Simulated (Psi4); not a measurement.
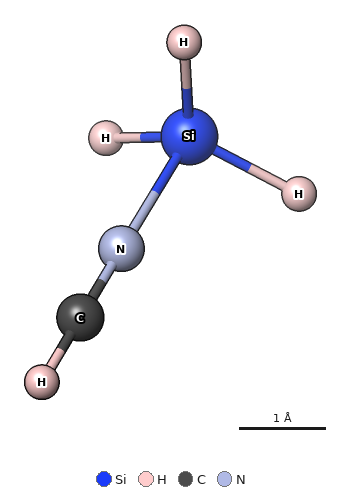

The input geometry (ball-and-stick view, seen at an oblique angle). Bond lengths as drawn: C–H 1.07 Å, C–N 1.14 Å, H–Si 1.46 Å and N–Si 1.86 Å.

**Run report: CH4NSi (charge +1), interaction calculation (part 1 of 2)**

- system: CH4NSi, charge +1
- method: SAPT0/def2-SVPD, RHF (Psi4 1.11)

The geometry comes from this level: GFN2-xTB.

## Input file (calc.in)
```
memory 1.6 GB

molecule {
  1 1
  Si    -0.462470    -0.139590     1.088780
  H      0.760690     0.073900     1.850260
  H     -0.937200    -1.505450     0.916790
  H     -1.435690     0.941760     1.029770
  --
  0 1
  C      0.700100     0.213320    -1.650930
  N      0.261440     0.081640    -0.608370
  H      1.113120     0.334420    -2.626300
  units angstrom
  symmetry c1
  no_reorient
  no_com
}

set globals {
  basis def2-SVPD
  scf_type df
  freeze_core true
}

energy('sapt0')
```

Run on 1 thread of AMD EPYC (Zen 3), 24 GiB of memory available, shared host.

Run as:
```bash
psi4 calc.in calc.out -n 1
```

## Log
```
Psi4 1.11 release

   => Loading Basis Set <=

    Name: DEF2-SVPD
    Role: ORBITAL
    Keyword: BASIS

   => Loading Basis Set <=

    Name: DEF2-SVPD
    Role: ORBITAL
    Keyword: BASIS

  //>>>>>>>>>>>>>>>>>>>>>>>>>>>>>>>>>>>//
  //              Dimer HF             //
  //<<<<<<<<<<<<<<<<<<<<<<<<<<<<<<<<<<<//

   => Loading Basis Set <=

    Name: DEF2-SVPD
    Role: ORBITAL
    Keyword: BASIS

         ---------------------------------------------------------
                                   SCF
                              RHF Reference
                        1 Threads,   1525 MiB Core
         ---------------------------------------------------------

  ==> Geometry <==

    Molecular point group: c1
    Full point group: C1

    Geometry (in Angstrom), charge = 1, multiplicity = 1:

       Center              X                  Y                   Z               Mass
    ------------   -----------------  -----------------  -----------------  -----------------
         SI          -0.462470000000    -0.139590000000     1.088780000000    27.976926534650
         H            0.760690000000     0.073900000000     1.850260000000     1.007825032230
         H           -0.937200000000    -1.505450000000     0.916790000000     1.007825032230
         H           -1.435690000000     0.941760000000     1.029770000000     1.007825032230
         C            0.700100000000     0.213320000000    -1.650930000000    12.000000000000
         N            0.261440000000     0.081640000000    -0.608370000000    14.003074004430
         H            1.113120000000     0.334420000000    -2.626300000000     1.007825032230

  Running in c1 symmetry.

  Rotational constants: A =      2.67630  B =      0.16475  C =      0.16475 [cm^-1]
  Rotational constants: A =  80233.48942  B =   4939.21000  C =   4939.16302 [MHz]
  Nuclear repulsion =   92.138082448980242

  Charge       = 1
  Multiplicity = 1
  Electrons    = 30
  Nalpha       = 15
  Nbeta        = 15

  ==> Algorithm <==

  SCF Algorithm Type is DF.
  DIIS enabled.
  MOM disabled.
  Fractional occupation disabled.
  Guess Type is SAD.
  Energy threshold   = 1.00e-08
  Density threshold  = 1.00e-08
  Integral threshold = 1.00e-12

  ==> Primary Basis <==

  Basis Set: DEF2-SVPD
    Blend: DEF2-SVPD
    Number of shells: 42
    Number of basis functions: 96
    Number of Cartesian functions: 102
    Spherical Harmonics?: true
    Max angular momentum: 2

   => Loading Basis Set <=

    Name: (DEF2-SVPD AUX)
    Role: JKFIT
    Keyword: DF_BASIS_SCF

  ==> Integral Setup <==

  DFHelper Memory: AOs need 0.027 GiB; user supplied 1.118 GiB.
  SCF_SUBTYPE=INCORE selected. In-core MEM_DF algorithm will be used.
  Using in-core AOs.

  ==> MemDFJK: Density-Fitted J/K Matrices <==

    J tasked:                   Yes
    K tasked:                   Yes
    wK tasked:                   No
    Memory [MiB]:              1144
    Algorithm:                 Core
    Schwarz Cutoff:           1E-12
    Mask sparsity (%):       0.5859
    Fitting Condition:        1E-10

   => Auxiliary Basis Set <=

  Basis Set: (DEF2-SVPD AUX)
    Blend: DEF2-UNIVERSAL-JKFIT
    Number of shells: 112
    Number of basis functions: 352
    Number of Cartesian functions: 417
    Spherical Harmonics?: true
    Max angular momentum: 4

  Minimum eigenvalue in the overlap matrix is 2.2906911382E-04.
  Reciprocal condition number of the overlap matrix is 3.0907144292E-05.
    Using symmetric orthogonalization.

  ==> Pre-Iterations <==

  SCF Guess: Superposition of Atomic Densities via on-the-fly atomic UHF (no occupation information).

   -------------------------
    Irrep   Nso     Nmo
   -------------------------
     A         96      96
   -------------------------
    Total      96      96
   -------------------------

  ==> Iterations <==

                           Total Energy        Delta E     RMS |[F,P]|

   @DF-RHF iter SAD:  -382.49306865734951   -3.82493e+02   0.00000e+00
   @DF-RHF iter   1:  -383.10165357515211   -6.08585e-01   2.60343e-03 ADIIS/DIIS
   @DF-RHF iter   2:  -383.14361523989629   -4.19617e-02   1.53900e-03 ADIIS/DIIS
   @DF-RHF iter   3:  -383.15327312710832   -9.65789e-03   5.26547e-04 ADIIS/DIIS
   @DF-RHF iter   4:  -383.15503520777219   -1.76208e-03   7.36863e-05 DIIS
   @DF-RHF iter   5:  -383.15509031743755   -5.51097e-05   1.61373e-05 DIIS
   @DF-RHF iter   6:  -383.15509331065596   -2.99322e-06   3.52112e-06 DIIS
   @DF-RHF iter   7:  -383.15509341418488   -1.03529e-07   7.34402e-07 DIIS
   @DF-RHF iter   8:  -383.15509341918238   -4.99750e-09   1.41166e-07 DIIS
   @DF-RHF iter   9:  -383.15509341938298   -2.00600e-10   2.01207e-08 DIIS
   @DF-RHF iter  10:  -383.15509341938707   -4.09273e-12   3.91625e-09 DIIS
  Energy and wave function converged.

  ==> Post-Iterations <==

    Orbital Energies [Eh]
    ---------------------

    Doubly Occupied:

       1A    -69.000282     2A    -15.873136     3A    -11.595644
       4A     -6.365517     5A     -4.477360     6A     -4.474554
       7A     -4.474551     8A     -1.517792     9A     -1.082754
      10A     -1.014581    11A     -0.828757    12A     -0.799286
      13A     -0.799246    14A     -0.690985    15A     -0.690791

    Virtual:

      16A     -0.101075    17A     -0.101023    18A     -0.084498
      19A     -0.062893    20A     -0.042253    21A     -0.014703
      22A     -0.014516    23A      0.005465    24A      0.050371
      25A      0.050402    26A      0.086585    27A      0.086669
      28A      0.110608    29A      0.128803    30A      0.131854
      31A      0.131969    32A      0.154827    33A      0.155091
      34A      0.172412    35A      0.201555    36A      0.201926
      37A      0.225183    38A      0.237332    39A      0.248290
      40A      0.265603    41A      0.265997    42A      0.287536
      43A      0.310835    44A      0.310904    45A      0.327160
      46A      0.384219    47A      0.384297    48A      0.390715
      49A      0.457739    50A      0.457922    51A      0.497361
      52A      0.497548    53A      0.529899    54A      0.611963
      55A      0.636010    56A      0.636270    57A      0.677613
      58A      0.677725    59A      0.763125    60A      0.763277
      61A      0.769529    62A      0.887396    63A      0.912288
      64A      0.912500    65A      1.023109    66A      1.105712
      67A      1.137572    68A      1.138274    69A      1.164625
      70A      1.288721    71A      1.288865    72A      1.397897
      73A      1.496282    74A      1.590189    75A      1.590616
      76A      1.649591    77A      1.694374    78A      1.799057
      79A      1.799596    80A      1.837649    81A      1.837751
      82A      1.841688    83A      1.946070    84A      1.946324
      85A      2.110640    86A      2.110948    87A      2.145907
      88A      2.350205    89A      2.413843    90A      2.414189
      91A      2.519040    92A      2.520091    93A      3.108546
      94A      3.108733    95A      3.338735    96A      3.990572

    Final Occupation by Irrep:
              A
    DOCC [    15 ]
    NA   [    15 ]
    NB   [    15 ]

  @DF-RHF Final Energy:  -383.15509341938707

   => Energetics <=

    Nuclear Repulsion Energy =             92.1380824489802421
    One-Electron Energy =                -703.2158795162486058
    Two-Electron Energy =                 227.9227036478813488
    Total Energy =                       -383.1550934193870717

Computation Completed

Properties will be evaluated at   0.000000,   0.000000,   0.000000 [a0]

Properties computed using the SCF density matrix

 Multipole Moments:

 ------------------------------------------------------------------------------------
     Multipole            Electronic (a.u.)      Nuclear  (a.u.)        Total (a.u.)
 ------------------------------------------------------------------------------------

 L = 1.  Multiply by 2.5417464519 to convert [e a0] to [Debye]
 Dipole X            :          2.2330346           -1.7819739            0.4510606
 Dipole Y            :          0.6254706           -0.4879840            0.1374867
 Dipole Z            :         -5.3206098            4.2505043           -1.0701055
 Magnitude           :                                                    1.1693948

 ------------------------------------------------------------------------------------

	total time  =          1 seconds =       0.02 minutes

  //>>>>>>>>>>>>>>>>>>>>>>>>>>>>>>>>>>>//
  //            Monomer A HF           //
  //<<<<<<<<<<<<<<<<<<<<<<<<<<<<<<<<<<<//

  ==> Geometry <==

    Molecular point group: c1
    Full point group: C1

    Geometry (in Angstrom), charge = 1, multiplicity = 1:

       Center              X                  Y                   Z               Mass
    ------------   -----------------  -----------------  -----------------  -----------------
         SI          -0.462470000000    -0.139590000000     1.088780000000    27.976926534650
         H            0.760690000000     0.073900000000     1.850260000000     1.007825032230
         H           -0.937200000000    -1.505450000000     0.916790000000     1.007825032230
         H           -1.435690000000     0.941760000000     1.029770000000     1.007825032230
      Gh(C)           0.700100000000     0.213320000000    -1.650930000000    12.000000000000
      Gh(N)           0.261440000000     0.081640000000    -0.608370000000    14.003074004430
      Gh(H)           1.113120000000     0.334420000000    -2.626300000000     1.007825032230

  Running in c1 symmetry.

  Rotational constants: A =      2.67630  B =      0.16475  C =      0.16475 [cm^-1]
  Rotational constants: A =  80233.48942  B =   4939.21000  C =   4939.16302 [MHz]
  Nuclear repulsion =   15.897089661895734

  Charge       = 1
  Multiplicity = 1
  Electrons    = 16
  Nalpha       = 8
  Nbeta        = 8

  ==> Iterations <==

                           Total Energy        Delta E     RMS |[F,P]|

   @DF-RHF iter SAD:  -290.03040029338990   -2.90030e+02   0.00000e+00
   @DF-RHF iter   1:  -290.21961954428673   -1.89219e-01   1.75743e-03 ADIIS/DIIS
   @DF-RHF iter   2:  -290.25177905264343   -3.21595e-02   3.55681e-04 ADIIS/DIIS
   @DF-RHF iter   3:  -290.25324347511230   -1.46442e-03   8.05786e-05 DIIS
   @DF-RHF iter   4:  -290.25333427256794   -9.07975e-05   1.70639e-05 DIIS
   @DF-RHF iter   5:  -290.25333895731120   -4.68474e-06   2.21267e-06 DIIS
   @DF-RHF iter   6:  -290.25333903039666   -7.30855e-08   1.91789e-07 DIIS
   @DF-RHF iter   7:  -290.25333903087727   -4.80611e-10   1.82076e-08 DIIS
   @DF-RHF iter   8:  -290.25333903088176   -4.49063e-12   2.30659e-09 DIIS
  Energy and wave function converged.

  ==> Post-Iterations <==

    Final Occupation by Irrep:
              A
    DOCC [     8 ]
    NA   [     8 ]
    NB   [     8 ]

  @DF-RHF Final Energy:  -290.25333903088176

   => Energetics <=

    Nuclear Repulsion Energy =             15.8970896618957340
    One-Electron Energy =                -428.6126657199171177
    Two-Electron Energy =                 122.4622370271396221
    Total Energy =                       -290.2533390308817616

Computation Completed

Properties will be evaluated at   0.000000,   0.000000,   0.000000 [a0]

Properties computed using the SCF density matrix

 Multipole Moments:

 ------------------------------------------------------------------------------------
     Multipole            Electronic (a.u.)      Nuclear  (a.u.)        Total (a.u.)
 ------------------------------------------------------------------------------------
```

Cost: the Psi4 run behind this (7 atoms in its input) took 4.8 s on one thread of AMD EPYC 7B13 (Zen 3). The machine was shared with other jobs.
